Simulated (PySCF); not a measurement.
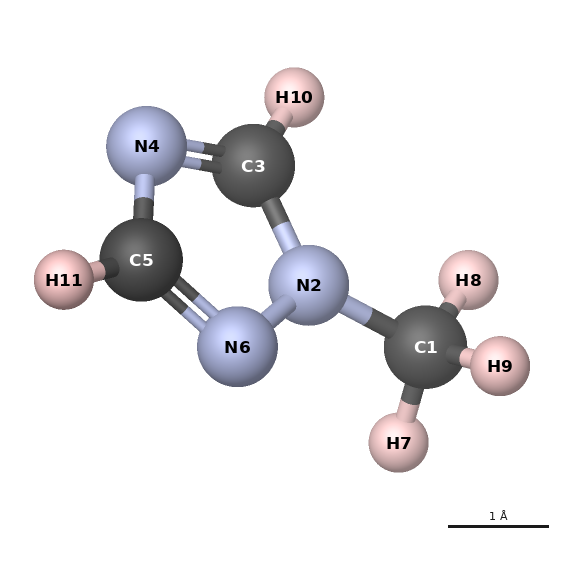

Orthographic view with a scale bar. The computed structure is the end point of a PBE0-D3(BJ)/def2-SVP optimisation. No frequency run is at hand to confirm it as a minimum.

Give an XYZ file in the frame of the picture: x to the right, y up, z towards the viewer, origin at the mean of the atomic positions.

```xyz
11
C3H5N3
C    1.31  -0.73  -0.61
N    0.14  -0.11  -0.05
C   -0.41   1.09  -0.33
N   -1.48   1.28   0.41
C   -1.53   0.14   1.15
N   -0.57  -0.72   0.90
H    1.04  -1.68  -1.09
H    1.74  -0.06  -1.37
H    2.06  -0.92   0.17
H    0.00   1.77  -1.08
H   -2.31  -0.05   1.89
```

The PBE0-D3(BJ)/def2-SVP geometry optimisation behind this (11 atoms in its input) took 36 s (wall time) on one thread of Intel Xeon 6975P-C, with a peak memory of 0.45 GiB. The host was shared with other jobs.
